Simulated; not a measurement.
## Abstraction of Cl: GeH(GeH3)Cl2 + C4H9 → GeH(GeH3)Cl + C4H9Cl

Species: GeH(GeH3)Cl2, singlet; C4H9 `[CH2]CCC`, doublet; GeH(GeH3)Cl, doublet; C4H9Cl (1-chlorobutane) `CCCCCl`, singlet. A radical takes Cl: the energy is the difference in strength between the Ge–Cl bond broken and the C–Cl bond made.

Shapes, held fixed at every level: PBE0-D4/def2-TZVP. Flexible molecules stand in one conformer, not always the lowest. Programs: an electronic-structure code. The zero-point and thermal change to 298 K, harmonic and unscaled (PBE0-D4/def2-TZVP), is +8.8 kJ/mol.

```tsv
level	kind	ΔH(298 K) (kJ/mol)
HF/def2-SVP	Hartree–Fock	+80.8
PBE-D4/def2-TZVPP	GGA	+32.9
r2SCAN-D4/def2-TZVPP	meta-GGA	+53.2
BHLYP-D4/def2-TZVPP	global hybrid	+56.2
wB97M-V/def2-TZVPP	range-separated hybrid	+39.2
MP2/def2-SVP	perturbation theory	+42.8
CCSD/def2-SVP	coupled cluster or CI	+47.0
MP2/def2-TZVPP	perturbation theory	+45.3
```

MP2/def2-TZVPP gives ΔH(298 K) = +45.3 kJ/mol; the levels span +32.9 to +80.8. The median of the levels is +46.1. No measured value is set beside it here. Open shells run unrestricted unless RO is named. Relativity is left out for Ge unless named. Correlated rows may include outer-core shells of Ge, which these sets cover unevenly.

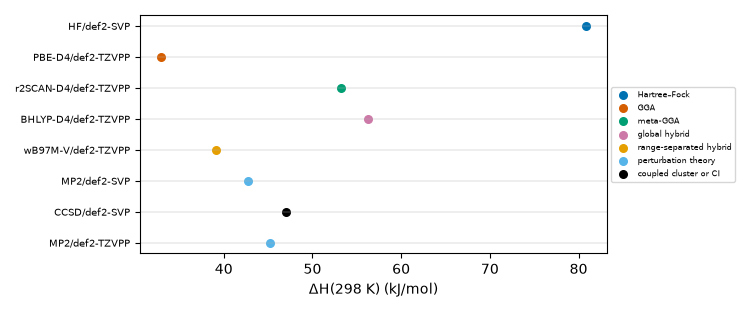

The values of the table, level by level.

Timing: 28 timed runs behind this (inputs of 7 to 14 atoms) took 1.6 s to 5.5 min of wall time each (median 7.3 s), on 4 threads of various Arm Neoverse and Intel Xeon processors (where recorded). Some hosts were shared with other jobs. The program was a development build.
